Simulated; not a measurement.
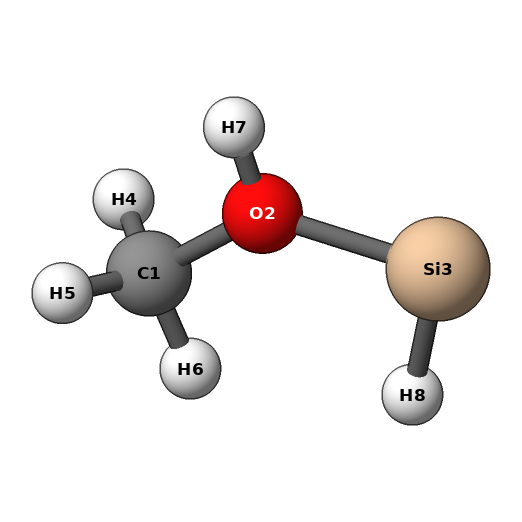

The questions are on Mulliken charges. Charge +1, singlet. The geometry was computed by an optimisation with PBE0-D4/def2-TZVP. No frequency run is at hand to confirm it as a minimum. Properties computed with RKS PBE0-D4/def2-TZVP.

Question: Which atom carries the highest charge (most positive or least negative)?

Answer: Si3 (0.48 e).

Question: And the lowest?

Answer: O2 (−0.28 e).

Give the Mulliken charges atom by atom.

```
atom  value (e)
  C1      −0.21
  O2      −0.28
 Si3       0.48
  H4       0.20
  H5       0.20
  H6       0.18
  H7       0.40
  H8       0.03
```

Mulliken values depend strongly on the basis set and can even reverse the polarity of a bond.

A run of the PBE0-D4/def2-TZVP calculation behind this (8 atoms in its input) took 57 s on 2 threads of AMD EPYC. The host was shared, and the program was a development build.
